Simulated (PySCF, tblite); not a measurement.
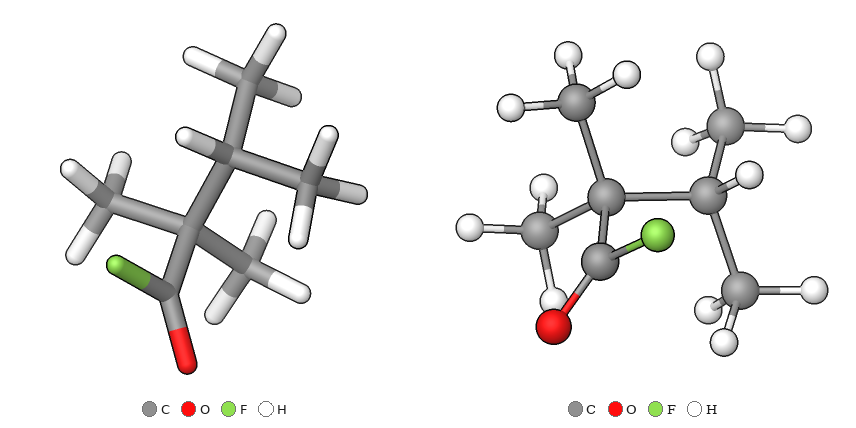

Both panels show the same species.

The computed structure is the end point of a GFN2-xTB optimisation. A GFN2-xTB frequency run at this geometry shows a minimum.

Describe the molecule.

Formula C₇H₁₃FO. As SMILES it reads `CC(C)C(C)(C)C(=O)F`. It has no ring. Among its groups: C–F bond. This geometry has C1 symmetry. Coordination: 6 C tetrahedral; 1 C trigonal planar.

The parts below concern this one geometry. Atoms keep their numbers from picture to picture.

Dipole moment

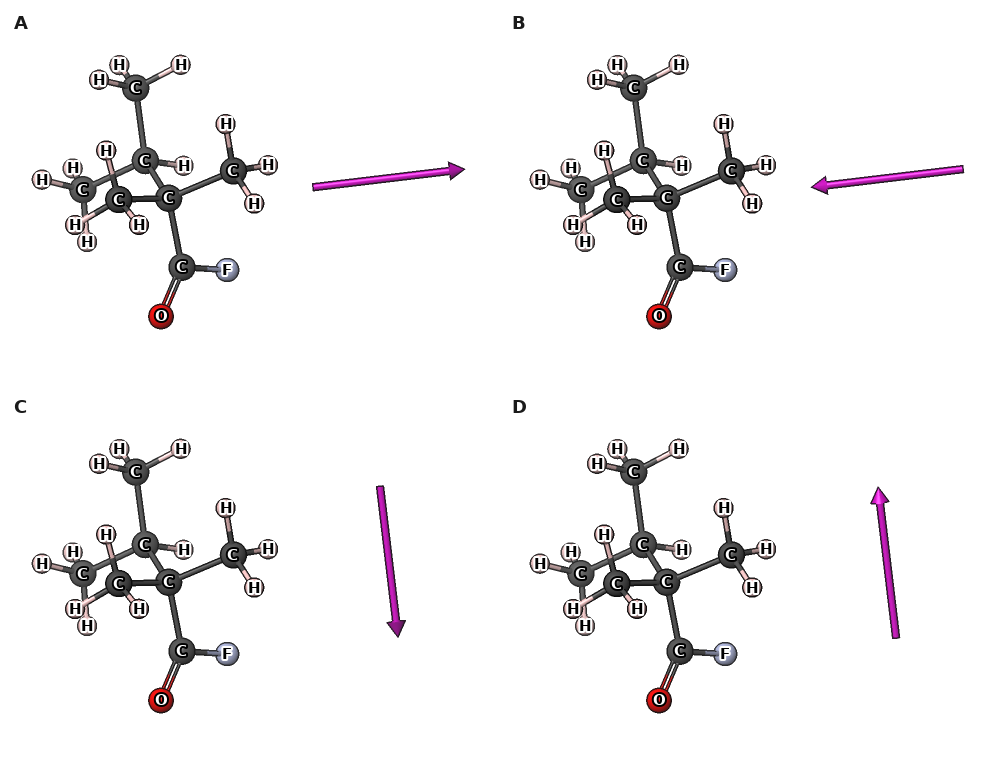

The same molecule four times, each with an arrow. A GFN2-xTB frequency run at this geometry shows a minimum. Method: PBE0/pcSseg-1, gas phase (PySCF 2.14.0).

> Which arrow points along the dipole moment, from the negative to the positive end?

D. The dipole moment is 3.20 D.

Quadrupole coupling

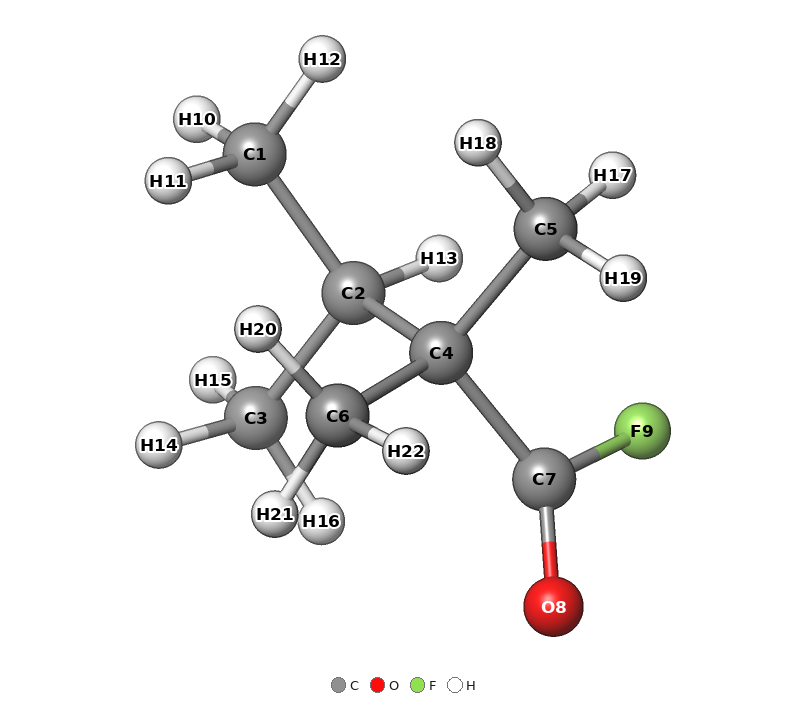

A GFN2-xTB frequency run at this geometry shows a minimum. Electric field gradients from the ground-state density, PBE0/pcSseg-1 (PySCF 2.14.0), non-relativistic apart from any core potentials.

Give the largest field-gradient component, the quadrupole coupling constant and the asymmetry for 17O at O8 (Q = −25.6 mb), 2H at H10 (Q = 2.86 mb), 2H at H11 (Q = 2.86 mb).

```json
{"atom": "O8", "V_zz (a.u.)": "−1.599", "e²qQ/h (MHz)": "9.62", "η": "0.45"}
{"atom": "H10", "V_zz (a.u.)": "0.315", "e²qQ/h (MHz)": "0.212", "η": "0.02"}
{"atom": "H11", "V_zz (a.u.)": "0.317", "e²qQ/h (MHz)": "0.213", "η": "0.02"}
```

Bond orders

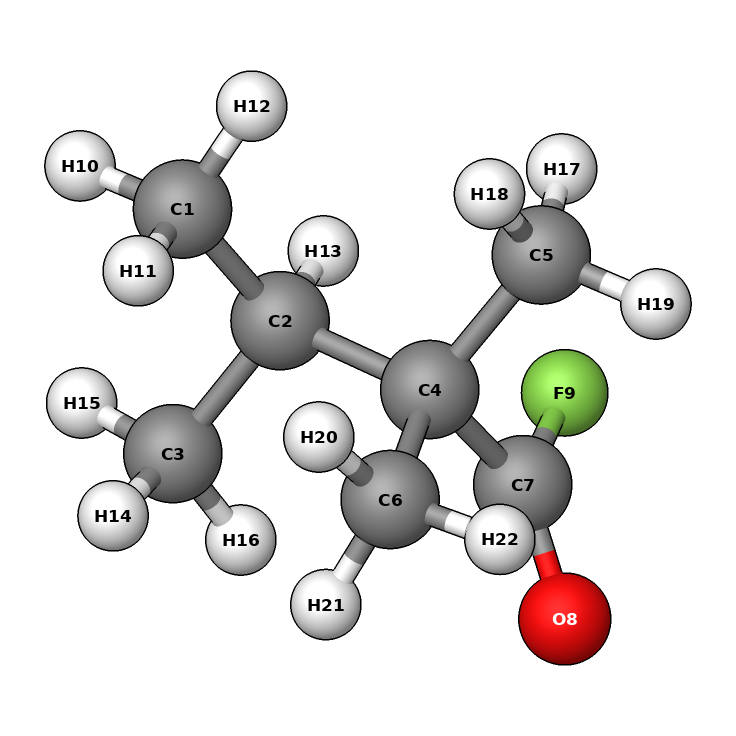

Every bond is drawn as one stick. A GFN2-xTB frequency run at this geometry shows a minimum. Computed with PBE0/pcSseg-1 (PySCF 2.14.0).

> Which bond between heavy atoms has the highest Mayer bond order?

C7–O8, 2.09, at a length of 1.180 Å.

List the Mayer bond orders of C1–C2, C2–C3, C2–C4, C4–C5, C4–C6, C4–C7, C7–O8, C7–F9 (bonds between heavy atoms, one of each equivalent set).

| bond | Mayer order | length (Å) |
| --- | --- | --- |
| C1–C2 | 1.05 | 1.527 |
| C2–C3 | 1.04 | 1.529 |
| C2–C4 | 0.94 | 1.554 |
| C4–C5 | 1.00 | 1.538 |
| C4–C6 | 1.01 | 1.529 |
| C4–C7 | 0.94 | 1.505 |
| C7–O8 | 2.09 | 1.180 |
| C7–F9 | 0.94 | 1.371 |

NMR shielding

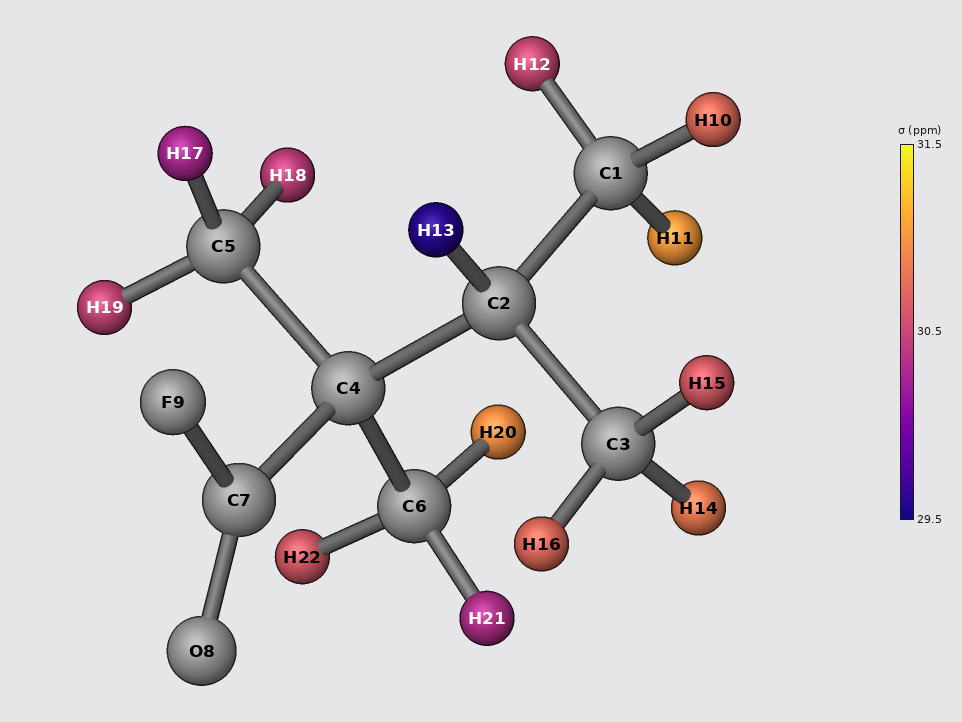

Atoms are coloured by their isotropic NMR shieldings (H only, the others grey). A GFN2-xTB frequency run at this geometry shows a minimum. Level of theory: GIAO PBE0/pcSseg-1 NMR shielding, non-relativistic, gas phase (PySCF 2.14.0).

> Which H atom is the most shielded (lowest chemical shift)?

H11 (31.04 ppm).

> Which H atom is the least shielded (highest chemical shift)?

H13 (29.59 ppm).

> How wide is the range of H shifts?

1.45 ppm.

List the isotropic NMR shieldings of the H atoms.

```tsv
atom	σ (ppm)
H10	30.76
H11	31.04
H12	30.52
H13	29.59
H14	30.85
H15	30.65
H16	30.76
H17	30.28
H18	30.45
H19	30.49
H20	30.98
H21	30.33
H22	30.64
```

One of the runs behind this, the PBE0/pcSseg-1 NMR shielding run (22 atoms in its input), needed 2.4 min of wall time on one thread (processor not recorded).
